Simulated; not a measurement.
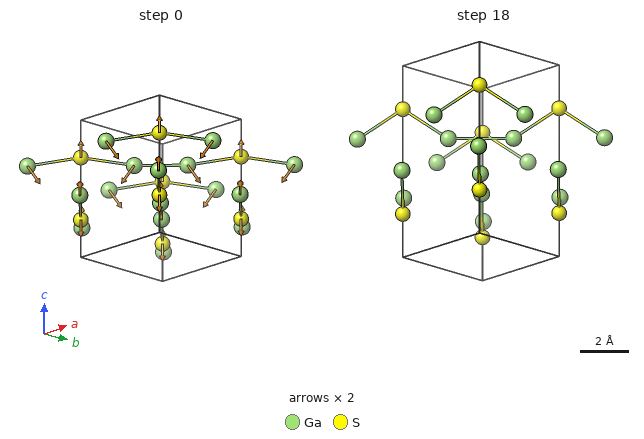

The structure of a crystal of Ga₂S (built on the random type) (coarse preliminary run) before (left) and after (right) a relaxation, at one scale. The orange arrows give the displacements (the part carried along by the change of the cell is left out), magnified 2 times.

A ball-and-stick model of the cell of the calculation, seen from a free direction.

Case: random cell with space group P-42m (No. 111).

Level of theory: DFT PBE, scalar-relativistic, plane waves, PAW.

The input:
```yaml
crystal:
  lattice:
    - [4.7317287454, 0.0, 0.0]
    - [0.0, 4.7317287454, 0.0]
    - [0.0, 0.0, 6.0162509475]
  atoms:
    - { symbol: Ga, position: [0.6666666667, 0.3333333333, 0.3333333333] }
    - { symbol: Ga, position: [0.3333333333, 0.6666666667, 0.3333333333] }
    - { symbol: Ga, position: [0.3333333333, 0.3333333333, 0.6666666667] }
    - { symbol: Ga, position: [0.6666666667, 0.6666666667, 0.6666666667] }
    - { symbol: S, position: [0.0, 0.0, 0.2733524153] }
    - { symbol: S, position: [0.0, 0.0, 0.7266475847] }
basis:
  ecutwfc: 420
kpoints:
  mp_grid: { grid: [4, 4, 4] }
hamiltonian:
  xc: pbe
scf:
  occupations: { method: gaussian, width: 0.1 }
  lower_state_search: "off"
output:
  forces: true
  stress: true
  eigenvalues: true
relax:
  adjacent_minimum: "off"
  f_tol: 0.04
  max_steps: 70
  cell: { stress_tol: 0.4 }
```

Command:
```bash
dft run input.yaml --threads 1 --pin off --max-ram 2560MiB --backend cpu --events-out ev --progress --plain --runs-dir out
```

### Describe what moved and what it gained.

The largest moves relative to the cell, 0.49 Å, are those of Ga1, Ga2, Ga3 and Ga4. Ga3 goes along [−1 −1 −1]. By element the largest moves are Ga 0.49 Å, S 0.39 Å. The drawn cell changes as follows: a = b 4.732 → 4.613 Å (−2.5 %), c 6.016 → 8.393 Å (+39.5 %); the volume changes by +32.6 %. Among the contacts that change: S5–S6 2.727 → 4.592 Å, Ga1–Ga2 2.231 → 2.727 Å, Ga1–S5 2.260 → 2.302 Å. Bond angles that change, for instance: Ga1–S5–Ga2 161.6° → 111.1°, Ga2–Ga1–S5 170.8° → 145.6°. The space group stays P-42m (No. 111). The energy falls by 553 meV per atom in 14 accepted moves (18 points after the start). The largest force component goes from 1.8 to 0.0086 eV/Å. Pressure: 10.79 GPa at the start and 0.07 GPa at the end. The line search rejected the trial steps at points 14, 16 of the run, counted from 0. At 2 points the geometry stayed and the basis and grid were re-selected for the new cell (energy shift of 17.9 meV per atom at most each time).

Limits of the set-up: without a dispersion correction the spacing of layers or molecules that only dispersion holds together is unreliable.

Run time: the PBE cell relaxation behind this (6 atoms in its input) took 3.7 min of wall time on one thread of Arm Neoverse V2, with a peak memory of 0.4 GiB. The host was shared with other jobs. The program was a development build.
